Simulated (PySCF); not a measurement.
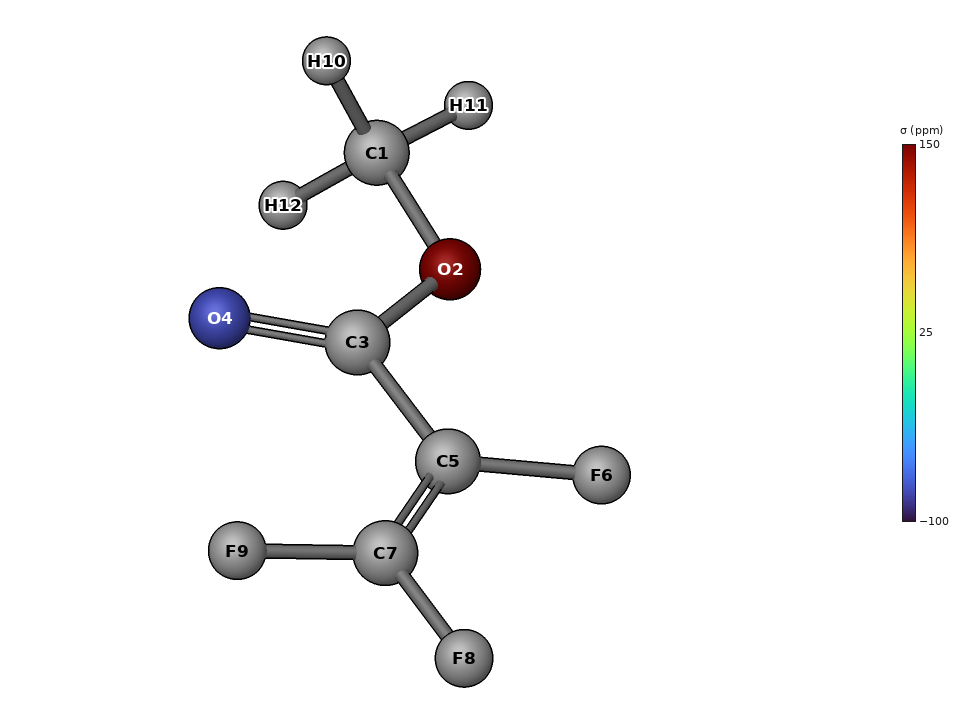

Atoms are coloured by their isotropic NMR shieldings (O only, the others grey). Computed geometry: GFN2-xTB optimisation. No frequency run is at hand to confirm it as a minimum. Level of theory: GIAO PBE0/pcSseg-1 NMR shielding, non-relativistic, gas phase (PySCF 2.14.0).

List the isotropic NMR shieldings of the O atoms.

```tsv
atom	σ (ppm)
O2	148.5
O4	−80.4
```

The PBE0/pcSseg-1 NMR shielding run behind this (12 atoms in its input) needed 16 s on one thread (processor not recorded).
